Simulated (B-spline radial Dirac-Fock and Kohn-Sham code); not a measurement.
Atomic Pu in the configuration [Rn] 5f5 6d1 7s2, which is not the ground configuration. The calculation used Dirac–Fock ΔSCF energies in intermediate coupling of the two holes, Coulomb rates, valence shells as spectators (a B-spline radial code).

What should this plot look like? The Auger multiplet of an N5 hole with both final holes in O23, lines labelled by the leading pair of holes and J, broadened by 1.0 eV full width. Kinetic energies count from the vacuum level; very weak lines are left out. Lines are named by their largest jj component, which in light atoms can differ from the customary names.

The strongest line is N5-O2O3 J=2 at 267.9 eV (71 % of the multiplet), followed by N5-O3O3 J=2 at 332.9 eV (20 %), N5-O2O2 J=0 at 203.5 eV (5.6 %), N5-O2O3 J=1 at 270.8 eV (2.2 %). The lines shown span 203.5 eV to 332.9 eV.

The computed plot:

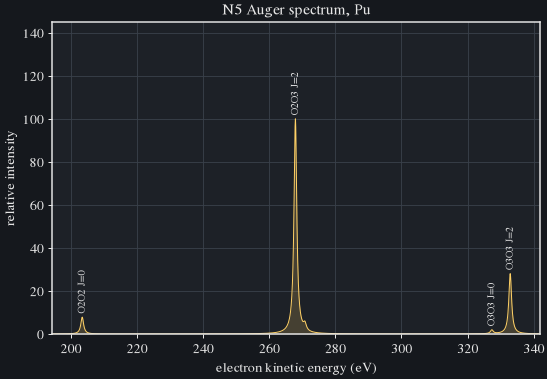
